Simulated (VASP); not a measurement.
Geometry relaxation of InGaAs$_{2}$ (part 1 of 4)

InGaAs$_{2}$ (Ima2, 16 atoms in the cell), computed with Kohn-Sham DFT of a periodic cell, PBE, VASP PAW PBE potentials, recommended (VASP 6.6.1).

The run did not end well.

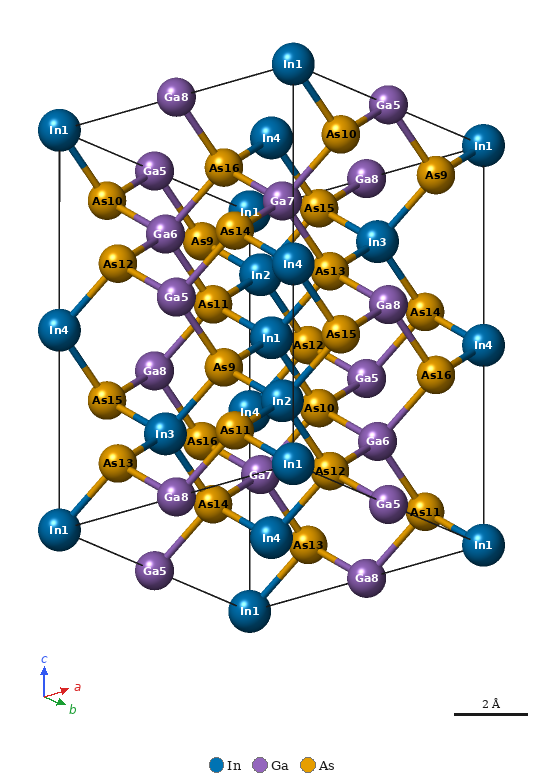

**Figure 1.** The starting structure (ball-and-stick view of the cell 2 times as large as that of the calculation, set on its symmetry axes, seen at an oblique angle; atoms are numbered from 1 in the order of the input).

INCAR
```
SYSTEM = InGaAs2
PREC     = Accurate       ! precision mode
ENCUT    = 520            ! plane-wave cutoff, eV
EDIFF    = 1E-6           ! SCF threshold, eV
ISMEAR   = 0              ! smearing method
SIGMA    = 0.03           ! smearing width, eV
LREAL    = .False.        ! projectors in reciprocal space
LASPH    = .True.         ! aspherical terms in the spheres
NELM     = 100            ! most SCF steps
ALGO     = Fast           ! electronic algorithm
ISIF     = 3              ! what is computed and relaxed
LWAVE    = .False.        ! write WAVECAR
LCHARG   = .False.        ! write CHGCAR
GGA      = PE             ! functional
IBRION   = 2              ! ionic algorithm
NSW      = 40             ! ionic steps
EDIFFG   = -0.005         ! ionic threshold
```

KPOINTS
```
Automatic mesh
0
Gamma
  4 4 4
  0 0 0
```

POSCAR
```
InGaAs2
1.0
    0.0000000000      5.8600000000      5.8600000000
    5.8600000000      0.0000000000      5.8600000000
    5.8600000000      5.8600000000      0.0000000000
In Ga As
4 4 8
Direct
    0.0000000000      0.0000000000      0.0000000000
    0.0000000000      0.5000000000      0.0000000000
    0.5000000000      0.0000000000      0.0000000000
    0.5000000000      0.5000000000      0.5000000000
    0.0000000000      0.0000000000      0.5000000000
    0.0000000000      0.5000000000      0.5000000000
    0.5000000000      0.0000000000      0.5000000000
    0.5000000000      0.5000000000      0.0000000000
    0.1250000000      0.1250000000      0.1250000000
    0.1250000000      0.1250000000      0.6250000000
    0.1250000000      0.6250000000      0.1250000000
    0.1250000000      0.6250000000      0.6250000000
    0.6250000000      0.1250000000      0.1250000000
    0.6250000000      0.1250000000      0.6250000000
    0.6250000000      0.6250000000      0.1250000000
    0.6250000000      0.6250000000      0.6250000000
```

Run on 1 thread of Intel Xeon (Granite Rapids), 96 GiB of memory available, shared host.

Run as:
```bash
cat potpaw_PBE.64/In_d/POTCAR potpaw_PBE.64/Ga_d/POTCAR potpaw_PBE.64/As/POTCAR > POTCAR
mpirun -np 1 vasp_std > vasp.out
```

OSZICAR
```
N       E                     dE             d eps       ncg     rms          rms(c)
DAV:   1     0.157097595690E+04    0.15710E+04   -0.61432E+04  3252   0.212E+03
DAV:   2     0.267056646716E+03   -0.13039E+04   -0.12635E+04  3152   0.616E+02
DAV:   3    -0.340712045162E+02   -0.30113E+03   -0.28476E+03  3510   0.242E+02
DAV:   4    -0.629899454683E+02   -0.28919E+02   -0.28323E+02  3802   0.710E+01
DAV:   5    -0.644387161985E+02   -0.14488E+01   -0.14372E+01  4458   0.169E+01    0.133E+01
RMM:   6    -0.628587827974E+02    0.15799E+01   -0.31655E+00  3690   0.748E+00    0.703E+00
RMM:   7    -0.627191302369E+02    0.13965E+00   -0.31360E+00  3546   0.414E+00    0.176E+00
RMM:   8    -0.627015939227E+02    0.17536E-01   -0.35655E-01  3713   0.380E+00    0.612E-01
RMM:   9    -0.627118976353E+02   -0.10304E-01   -0.13007E-01  4550   0.137E+00    0.581E-01
RMM:  10    -0.627156114436E+02   -0.37138E-02   -0.27737E-02  4743   0.651E-01    0.345E-01
RMM:  11    -0.627168600930E+02   -0.12486E-02   -0.12709E-02  4114   0.419E-01    0.437E-01
RMM:  12    -0.627169504100E+02   -0.90317E-04   -0.81679E-03  4679   0.268E-01    0.285E-01
RMM:  13    -0.627172416686E+02   -0.29126E-03   -0.32673E-03  4980   0.169E-01    0.400E-01
RMM:  14    -0.627174000467E+02   -0.15838E-03   -0.16970E-03  4713   0.105E-01    0.445E-01
RMM:  15    -0.627174569637E+02   -0.56917E-04   -0.77096E-04  4299   0.775E-02    0.465E-01
RMM:  16    -0.627175516964E+02   -0.94733E-04   -0.61340E-04  3928   0.689E-02    0.438E-01
RMM:  17    -0.627175534226E+02   -0.17263E-05   -0.22949E-04  3714   0.472E-02    0.428E-01
RMM:  18    -0.627175512833E+02    0.21393E-05   -0.15615E-04  3759   0.292E-02    0.431E-01
RMM:  19    -0.627175642211E+02   -0.12938E-04   -0.67059E-05  3069   0.213E-02    0.424E-01
RMM:  20    -0.627175662450E+02   -0.20239E-05   -0.46391E-05  2953   0.155E-02    0.414E-01
RMM:  21    -0.627175482782E+02    0.17967E-04   -0.27559E-05  3064   0.140E-02    0.356E-01
RMM:  22    -0.627175471220E+02    0.11561E-05   -0.15234E-05  2740   0.987E-03    0.357E-01
RMM:  23    -0.627175256422E+02    0.21480E-04   -0.29146E-05  3700   0.168E-02    0.217E-01
RMM:  24    -0.627175095408E+02    0.16101E-04   -0.57513E-05  3834   0.191E-02    0.537E-02
RMM:  25    -0.627175087712E+02    0.76966E-06   -0.16746E-05  2992   0.116E-02    0.132E-02
RMM:  26    -0.627175091273E+02   -0.35611E-06   -0.56394E-06  2584   0.782E-03
   1 F= -.62717509E+02 E0= -.62717149E+02  d E =-.627175E+02
       N       E                     dE             d eps       ncg     rms          rms(c)
DAV:   1    -0.739602703312E+02   -0.11243E+02   -0.27339E+02  4208   0.157E+02    0.190E+01
RMM:   2    -0.656594868760E+02    0.83008E+01   -0.20210E+01  3751   0.319E+01    0.893E+00
RMM:   3    -0.634781236050E+02    0.21814E+01   -0.81352E+00  3558   0.194E+01    0.147E+00
RMM:   4    -0.634033947953E+02    0.74729E-01   -0.10167E+00  3914   0.482E+00    0.893E-01
RMM:   5    -0.634076073890E+02   -0.42126E-02   -0.25887E-01  4654   0.268E+00    0.953E-01
RMM:   6    -0.634091711804E+02   -0.15638E-02   -0.45919E-02  4414   0.924E-01    0.995E-01
RMM:   7    -0.634116368279E+02   -0.24656E-02   -0.18046E-02  4252   0.591E-01    0.103E+00
RMM:   8    -0.634126012965E+02   -0.96447E-03   -0.20102E-02  3861   0.628E-01    0.287E+00
RMM:   9    -0.634102573477E+02    0.23439E-02   -0.10962E-01  4109   0.100E+00    0.258E+00
RMM:  10    -0.634005737856E+02    0.96836E-02   -0.94259E-03  3795   0.459E-01    0.106E+00
RMM:  11    -0.633988050364E+02    0.17687E-02   -0.40158E-03  3977   0.185E-01    0.678E-01
RMM:  12    -0.633987575234E+02    0.47513E-04   -0.10984E-03  4368   0.139E-01    0.686E-01
RMM:  13    -0.633979481539E+02    0.80937E-03   -0.31958E-03  3912   0.131E-01    0.212E-01
RMM:  14    -0.633979626685E+02   -0.14515E-04   -0.67210E-04  3910   0.733E-02    0.774E-02
RMM:  15    -0.633979756926E+02   -0.13024E-04   -0.16207E-04  4129   0.470E-02    0.730E-02
RMM:  16    -0.633979906469E+02   -0.14954E-04   -0.95795E-05  3811   0.354E-02    0.420E-02
RMM:  17    -0.633979990916E+02   -0.84447E-05   -0.85033E-05  3349   0.237E-02    0.733E-02
RMM:  18    -0.633979974984E+02    0.15932E-05   -0.19126E-05  3206   0.162E-02    0.596E-02
RMM:  19    -0.633979957261E+02    0.17722E-05   -0.13805E-05  2931   0.113E-02    0.414E-02
RMM:  20    -0.633979954225E+02    0.30359E-06   -0.56608E-06  2533   0.922E-03
   2 F= -.63397995E+02 E0= -.63397662E+02  d E =-.680486E+00
       N       E                     dE             d eps       ncg     rms          rms(c)
DAV:   1    -0.637114779527E+02   -0.31348E+00   -0.65997E+00  4536   0.207E+01    0.348E+00
RMM:   2    -0.634708280472E+02    0.24065E+00   -0.58108E-01  3740   0.520E+00    0.148E+00
RMM:   3    -0.634217781774E+02    0.49050E-01   -0.17696E-01  3702   0.246E+00    0.330E-01
RMM:   4    -0.634206534885E+02    0.11247E-02   -0.24538E-02  3929   0.724E-01    0.362E-01
RMM:   5    -0.634205590080E+02    0.94481E-04   -0.51336E-03  4302   0.367E-01    0.225E-01
RMM:   6    -0.634202736431E+02    0.28536E-03   -0.28524E-03  3724   0.350E-01    0.149E-01
RMM:   7    -0.634202285788E+02    0.45064E-04   -0.14243E-03  3976   0.180E-01    0.940E-02
RMM:   8    -0.634202744109E+02   -0.45832E-04   -0.48525E-04  4754   0.939E-02    0.163E-01
RMM:   9    -0.634202741916E+02    0.21928E-06   -0.12628E-04  4217   0.468E-02    0.150E-01
RMM:  10    -0.634202760616E+02   -0.18700E-05   -0.60884E-05  3793   0.264E-02    0.156E-01
RMM:  11    -0.634202779457E+02   -0.18840E-05   -0.29348E-05  2993   0.178E-02    0.147E-01
RMM:  12    -0.634202783618E+02   -0.41613E-06   -0.14000E-05  2716   0.118E-02    0.143E-01
RMM:  13    -0.634202793089E+02   -0.94710E-06   -0.85406E-06  2511   0.882E-03
   3 F= -.63420279E+02 E0= -.63419936E+02  d E =-.702770E+00
       N       E                     dE             d eps       ncg     rms          rms(c)
DAV:   1    -0.637388910634E+02   -0.31861E+00   -0.84791E+00  4064   0.199E+01    0.292E+00
RMM:   2    -0.635668627435E+02    0.17203E+00   -0.80251E-01  3827   0.558E+00    0.124E+00
RMM:   3    -0.635321062367E+02    0.34757E-01   -0.18695E-01  3863   0.239E+00    0.305E-01
RMM:   4    -0.635320008898E+02    0.10535E-03   -0.39852E-02  4105   0.866E-01    0.201E-01
RMM:   5    -0.635322017076E+02   -0.20082E-03   -0.77738E-03  4558   0.427E-01    0.141E-01
RMM:   6    -0.635322579808E+02   -0.56273E-04   -0.20749E-03  3962   0.269E-01    0.438E-02
RMM:   7    -0.635322686081E+02   -0.10627E-04   -0.76349E-04  4249   0.148E-01    0.362E-02
RMM:   8    -0.635323042643E+02   -0.35656E-04   -0.37800E-04  4753   0.749E-02    0.716E-02
RMM:   9    -0.635323099799E+02   -0.57156E-05   -0.93044E-05  4041   0.361E-02    0.828E-02
RMM:  10    -0.635323141133E+02   -0.41335E-05   -0.47006E-05  3654   0.255E-02    0.821E-02
RMM:  11    -0.635323138239E+02    0.28949E-06   -0.29064E-05  3327   0.239E-02    0.827E-02
RMM:  12    -0.635323146172E+02   -0.79334E-06   -0.13998E-05  2783   0.118E-02    0.827E-02
RMM:  13    -0.635323152012E+02   -0.58397E-06   -0.66709E-06  2579   0.876E-03
   4 F= -.63532315E+02 E0= -.63532030E+02  d E =-.112036E+00
       N       E                     dE             d eps       ncg     rms          rms(c)
DAV:   1    -0.637167107786E+02   -0.18440E+00   -0.65319E+00  4104   0.176E+01    0.256E+00
RMM:   2    -0.635830210098E+02    0.13369E+00   -0.60657E-01  3839   0.484E+00    0.109E+00
RMM:   3    -0.635560511166E+02    0.26970E-01   -0.14275E-01  3858   0.209E+00    0.266E-01
RMM:   4    -0.635560117696E+02    0.39347E-04   -0.30769E-02  4097   0.759E-01    0.171E-01
RMM:   5    -0.635561908485E+02   -0.17908E-03   -0.60619E-03  4568   0.378E-01    0.125E-01
RMM:   6    -0.635562379942E+02   -0.47146E-04   -0.16682E-03  3936   0.244E-01    0.396E-02
RMM:   7    -0.635562424913E+02   -0.44971E-05   -0.62033E-04  4256   0.134E-01    0.316E-02
RMM:   8    -0.635562717512E+02   -0.29260E-04   -0.30711E-04  4752   0.672E-02    0.646E-02
RMM:   9    -0.635562762972E+02   -0.45460E-05   -0.75221E-05  4012   0.321E-02    0.722E-02
RMM:  10    -0.635562791704E+02   -0.28732E-05   -0.38282E-05  3427   0.227E-02    0.678E-02
RMM:  11    -0.635562787638E+02    0.40652E-06   -0.23202E-05  3272   0.211E-02    0.679E-02
RMM:  12    -0.635562794405E+02   -0.67670E-06   -0.11310E-05  2731   0.107E-02    0.685E-02
RMM:  13    -0.635562798872E+02   -0.44661E-06   -0.53199E-06  2495   0.788E-03
   5 F= -.63556280E+02 E0= -.63556030E+02  d E =-.136001E+00
       N       E                     dE             d eps       ncg     rms          rms(c)
DAV:   1    -0.635616346801E+02   -0.53552E-02   -0.17399E-01  4096   0.293E+00    0.429E-01
RMM:   2    -0.635581529986E+02    0.34817E-02   -0.15732E-02  3843   0.781E-01    0.191E-01
RMM:   3    -0.635573863930E+02    0.76661E-03   -0.39188E-03  3846   0.357E-01    0.404E-02
RMM:   4    -0.635573671348E+02    0.19258E-04   -0.80437E-04  4071   0.124E-01    0.216E-02
RMM:   5    -0.635573681746E+02   -0.10398E-05   -0.17007E-04  4616   0.637E-02    0.187E-02
RMM:   6    -0.635573649577E+02    0.32169E-05   -0.46383E-05  3822   0.411E-02    0.802E-03
RMM:   7    -0.635573631599E+02    0.17978E-05   -0.16554E-05  3753   0.218E-02    0.386E-03
RMM:   8    -0.635573640302E+02   -0.87031E-06   -0.83122E-06  2928   0.119E-02
   6 F= -.63557364E+02 E0= -.63557109E+02  d E =-.137085E+00
       N       E                     dE             d eps       ncg     rms          rms(c)
DAV:   1    -0.635645354663E+02   -0.71723E-02   -0.65308E-01  4754   0.375E+00    0.531E-01
RMM:   2    -0.635601857969E+02    0.43497E-02   -0.22951E-02  3764   0.100E+00    0.236E-01
RMM:   3    -0.635591130550E+02    0.10727E-02   -0.75465E-03  3830   0.478E-01    0.607E-02
RMM:   4    -0.635592702372E+02   -0.15718E-03   -0.31034E-03  4629   0.251E-01    0.640E-02
RMM:   5    -0.635593061468E+02   -0.35910E-04   -0.40061E-04  4773   0.937E-02    0.693E-02
RMM:   6    -0.635593170430E+02   -0.10896E-04   -0.10047E-04  4790   0.412E-02    0.898E-02
RMM:   7    -0.635593023097E+02    0.14733E-04   -0.98945E-05  3672   0.595E-02    0.318E-02
RMM:   8    -0.635592956337E+02    0.66760E-05   -0.22935E-05  3770   0.265E-02    0.240E-02
RMM:   9    -0.635592954545E+02    0.17916E-06   -0.93516E-06  3435   0.133E-02
   7 F= -.63559295E+02 E0= -.63559044E+02  d E =-.193142E-02
       N       E                     dE             d eps       ncg     rms          rms(c)
DAV:   1    -0.635608706533E+02   -0.15750E-02   -0.19497E-01  4736   0.203E+00    0.285E-01
RMM:   2    -0.635595056126E+02    0.13650E-02   -0.70369E-03  3762   0.555E-01    0.125E-01
RMM:   3    -0.635591834855E+02    0.32213E-03   -0.23009E-03  3842   0.265E-01    0.373E-02
RMM:   4    -0.635592264521E+02   -0.42967E-04   -0.94125E-04  4636   0.138E-01    0.378E-02
RMM:   5    -0.635592366514E+02   -0.10199E-04   -0.12222E-04  4773   0.516E-02    0.387E-02
RMM:   6    -0.635592377081E+02   -0.10567E-05   -0.25344E-05  4361   0.247E-02    0.374E-02
RMM:   7    -0.635592375954E+02    0.11262E-06   -0.10603E-05  3515   0.173E-02    0.258E-02
RMM:   8    -0.635592344968E+02    0.30987E-05   -0.13232E-05  3646   0.176E-02    0.241E-02
RMM:   9    -0.635592331100E+02    0.13867E-05   -0.34778E-06  2298   0.920E-03    0.636E-03
RMM:  10    -0.635592335045E+02   -0.39448E-06   -0.11486E-06  1845   0.602E-03
   8 F= -.63559234E+02 E0= -.63558983E+02  d E =-.186947E-02
       N       E                     dE             d eps       ncg     rms          rms(c)
DAV:   1    -0.635596151085E+02   -0.38200E-03   -0.33397E-02  4720   0.835E-01    0.120E-01
RMM:   2    -0.635593869961E+02    0.22811E-03   -0.11762E-03  3761   0.227E-01    0.532E-02
RMM:   3    -0.635593370824E+02    0.49914E-04   -0.39277E-04  3834   0.110E-01    0.139E-02
RMM:   4    -0.635593500075E+02   -0.12925E-04   -0.16317E-04  4585   0.574E-02    0.143E-02
RMM:   5    -0.635593521502E+02   -0.21427E-05   -0.22512E-05  4345   0.218E-02    0.155E-02
RMM:   6    -0.635593525380E+02   -0.38781E-06   -0.47034E-06  2411   0.100E-02
   9 F= -.63559353E+02 E0= -.63559102E+02  d E =-.198851E-02
       N       E                     dE             d eps       ncg     rms          rms(c)
DAV:   1    -0.635595867097E+02   -0.23456E-03   -0.14213E-01  4160   0.138E+00    0.190E-01
RMM:   2    -0.635596011461E+02   -0.14436E-04   -0.50504E-03  3791   0.384E-01    0.806E-02
RMM:   3    -0.635596408981E+02   -0.39752E-04   -0.20497E-03  4294   0.216E-01    0.402E-02
RMM:   4    -0.635596767400E+02   -0.35842E-04   -0.42950E-04  4690   0.989E-02    0.430E-02
RMM:   5    -0.635596848745E+02   -0.81345E-05   -0.85119E-05  4721   0.414E-02    0.525E-02
RMM:   6    -0.635596906344E+02   -0.57599E-05   -0.65149E-05  3721   0.466E-02    0.819E-02
RMM:   7    -0.635597013579E+02   -0.10724E-04   -0.24176E-05  3822   0.250E-02    0.109E-01
RMM:   8    -0.635596944991E+02    0.68588E-05   -0.79888E-06  3250   0.185E-02    0.927E-02
RMM:   9    -0.635598596832E+02   -0.16518E-03   -0.40481E-04  5541   0.120E-01    0.294E-01
RMM:  10    -0.635598603736E+02   -0.69037E-06   -0.15522E-05  3167   0.153E-02    0.297E-01
RMM:  11    -0.635598588315E+02    0.15421E-05   -0.68301E-06  2844   0.917E-03    0.298E-01
RMM:  12    -0.635598590660E+02   -0.23450E-06   -0.28929E-06  2435   0.668E-03
  10 F= -.63559859E+02 E0= -.63559606E+02  d E =-.506528E-03
       N       E                     dE             d eps       ncg     rms          rms(c)
DAV:   1    -0.635600011929E+02   -0.14236E-03   -0.67090E-02  4172   0.957E-01    0.421E-01
RMM:   2    -0.635595220442E+02    0.47915E-03   -0.30227E-03  3812   0.322E-01    0.223E-01
RMM:   3    -0.635594923547E+02    0.29690E-04   -0.16418E-03  4101   0.192E-01    0.164E-02
```

Cost: the PBE cell relaxation behind this (16 atoms in its input) was stopped at its time limit after 2 h of wall time on one MPI rank of Intel Xeon 6975P-C (Granite Rapids). The machine was shared with other jobs.
